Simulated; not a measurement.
**C32H12ClCoF4N8: density, localisation and related maps**

The calculation's input:

```
crystal:
  periodic: [false, false, false]
  atoms:
    - {symbol: F, position_ang: [-7.693893, -1.344797, -0.010738]}
    - {symbol: C, position_ang: [-6.517737, -0.694701, -0.020378]}
    - {symbol: C, position_ang: [-6.540137, 0.718786, -0.022266]}
    - {symbol: C, position_ang: [-5.341068, 1.439881, -0.033395]}
    - {symbol: C, position_ang: [-4.142359, 0.710282, -0.039518]}
    - {symbol: C, position_ang: [-4.143742, -0.699303, -0.036159]}
    - {symbol: C, position_ang: [-5.333260, -1.438806, -0.028032]}
    - {symbol: C, position_ang: [-2.745919, -1.110252, -0.049400]}
    - {symbol: N, position_ang: [-2.387822, -2.381490, -0.038911]}
    - {symbol: C, position_ang: [-1.119279, -2.745359, -0.054115]}
    - {symbol: N, position_ang: [-0.002844, -1.920589, -0.086286]}
    - {symbol: C, position_ang: [1.109401, -2.744582, -0.054760]}
    - {symbol: N, position_ang: [2.380641, -2.386527, -0.043350]}
    - {symbol: C, position_ang: [2.744509, -1.117960, -0.054155]}
    - {symbol: N, position_ang: [1.919814, -0.001441, -0.085177]}
    - {symbol: C, position_ang: [2.743755, 1.110748, -0.049836]}
    - {symbol: N, position_ang: [2.385672, 2.381988, -0.038753]}
    - {symbol: C, position_ang: [1.117129, 2.745873, -0.053298]}
    - {symbol: N, position_ang: [0.000692, 1.921105, -0.085423]}
    - {symbol: C, position_ang: [-1.111544, 2.745069, -0.053140]}
    - {symbol: N, position_ang: [-2.382784, 2.386950, -0.041242]}
    - {symbol: C, position_ang: [-2.746691, 1.118397, -0.052719]}
    - {symbol: N, position_ang: [-1.922000, 0.001916, -0.084494]}
    - {symbol: C, position_ang: [-0.700557, 4.142908, -0.042837]}
    - {symbol: C, position_ang: [-1.440115, 5.332435, -0.038747]}
    - {symbol: C, position_ang: [-0.696087, 6.516946, -0.032515]}
    - {symbol: F, position_ang: [-1.346187, 7.693115, -0.026567]}
    - {symbol: C, position_ang: [0.717396, 6.539399, -0.032049]}
    - {symbol: C, position_ang: [1.438548, 5.340357, -0.038996]}
    - {symbol: C, position_ang: [0.709024, 4.141566, -0.043732]}
    - {symbol: C, position_ang: [4.141555, 0.699686, -0.037089]}
    - {symbol: C, position_ang: [5.331092, 1.439155, -0.029031]}
    - {symbol: C, position_ang: [6.515582, 0.695053, -0.022005]}
    - {symbol: F, position_ang: [7.691718, 1.345155, -0.012158]}
    - {symbol: C, position_ang: [6.537955, -0.718424, -0.024966]}
    - {symbol: C, position_ang: [5.338882, -1.439501, -0.035938]}
    - {symbol: C, position_ang: [4.140174, -0.709903, -0.041166]}
    - {symbol: C, position_ang: [0.698428, -4.142465, -0.044839]}
    - {symbol: C, position_ang: [1.437910, -5.332035, -0.041641]}
    - {symbol: C, position_ang: [0.693793, -6.516508, -0.035618]}
    - {symbol: F, position_ang: [1.343785, -7.692738, -0.030709]}
    - {symbol: C, position_ang: [-0.719699, -6.538841, -0.034411]}
    - {symbol: C, position_ang: [-1.440755, -5.339735, -0.040651]}
    - {symbol: C, position_ang: [-0.711153, -4.141005, -0.045206]}
    - {symbol: H, position_ang: [-7.516683, 1.223748, -0.014443]}
    - {symbol: H, position_ang: [-5.329855, 2.539149, -0.035140]}
    - {symbol: H, position_ang: [-5.344629, -2.536991, -0.025233]}
    - {symbol: H, position_ang: [-2.538302, 5.343793, -0.037959]}
    - {symbol: H, position_ang: [1.222312, 7.515978, -0.025618]}
    - {symbol: H, position_ang: [2.537819, 5.329282, -0.038668]}
    - {symbol: H, position_ang: [5.342438, 2.537338, -0.026129]}
    - {symbol: H, position_ang: [7.514473, -1.223469, -0.018108]}
    - {symbol: H, position_ang: [5.327581, -2.538759, -0.038551]}
    - {symbol: H, position_ang: [2.536103, -5.343433, -0.041446]}
    - {symbol: H, position_ang: [-1.224710, -7.515385, -0.028100]}
    - {symbol: H, position_ang: [-2.540021, -5.328440, -0.039886]}
    - {symbol: Co, position_ang: [-0.001086, 0.000230, 0.038153]}
    - {symbol: Cl, position_ang: [-0.000965, -0.000251, 2.209743]}
basis:
  gaussian: {orbitals: def2-SVP, fitting: {mean_field: def2-universal-jkfit}, initial_orbitals: start.molden}
hamiltonian: {xc: pbe0, dispersion: d4}
scf: {omitted_lower_state_checks: [starts]}
output: {orbitals: {seedname: orbitals}}
```

Command:

```sh
dft run in.yaml --threads 4 --pin off --events-out ev --progress --plain --max-ram 66560MiB --backend cuda --devices 0, --max-vram 37GiB
```

Geometry: PBE-D4/def2-SVP.

Computed with RKS PBE0-D4/def2-SVP.

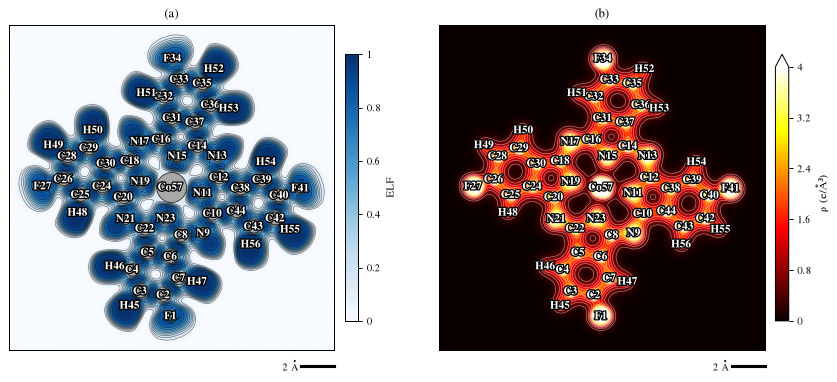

Figure 1. (a) ELF; (b) total electron density on the plane of atoms C5, C6 and C7. Grey discs cover the atomic cores in the ELF map.

Q: Describe what can be read from this map.

A:
- The section cuts through F, C, N, H and Co sites.
- C–N (1.32 Å): ρ at the midpoint is about 2.5 e/Å³; the ELF peaks at about 0.95 between the atoms: a covalent bond.
- C–F (1.34 Å): ρ at the midpoint is about 2.3 e/Å³; the ELF peaks at about 0.85 between the atoms: a shared but strongly polarised pair.
- C–C (1.40 Å): ρ at the midpoint is about 2.1 e/Å³; the ELF peaks at about 0.95 between the atoms; a covalent bond.
- Co–N (1.92 Å): the density is about 0.68 e/Å³ at the midpoint; the ELF peaks at about 0.90 in the valence shell of N, 0.7 Å from its nucleus, and is about 0.25 at the midpoint.
- C–H (1.10 Å): ρ at the midpoint is about 1.9 e/Å³; the ELF climbs to about 1 towards the hydrogen, as it does in any bond to H; a covalent bond by its length.
- The ELF also peaks beside F1, N9, N21, F41, F27, N13, N17 and F34, away from the bonds: lone-pair regions.

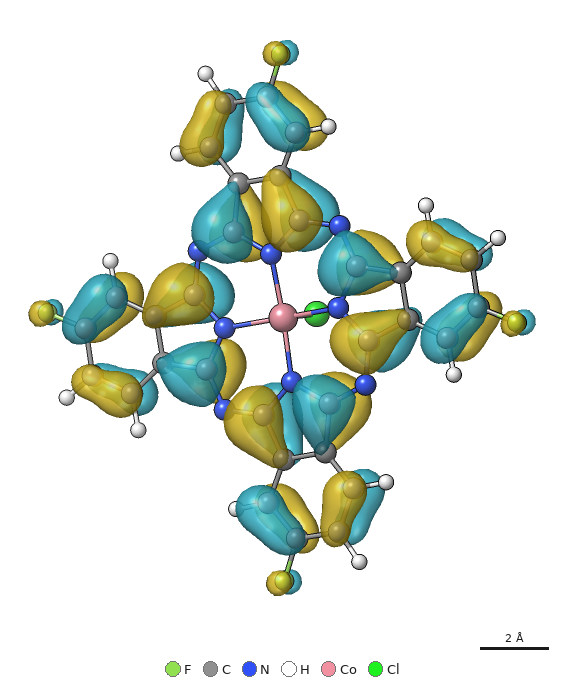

Figure 2. One frontier orbital at ±0.05 Å⁻³ᐟ² (yellow and cyan are the two phases), seen at a tilt.

Q: Which orbital is it: HOMO or LUMO?

A: The HOMO, at −5.74 eV. No atom holds more than about 10 % of it (Hirshfeld); by element the shares are C 85 % and N 10 %.

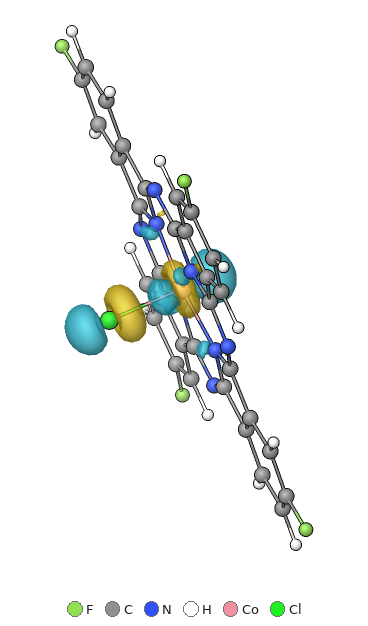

Figure 3. The LUMO at ±0.15 Å⁻³ᐟ² (yellow and cyan are the two phases), seen at an oblique angle.

Q: What is the character of this orbital?

A: By Hirshfeld shares it lies mainly on Co57 (about 65 %) and Cl58 (about 20 %). Its energy is −3.60 eV.

The PBE0-D4/def2-SVP single point behind this (58 atoms in its input) took 17 s of wall time on one NVIDIA H100 GPU, with 4 threads of AMD EPYC 7R13. The host and GPU were shared, and the program was a development build.
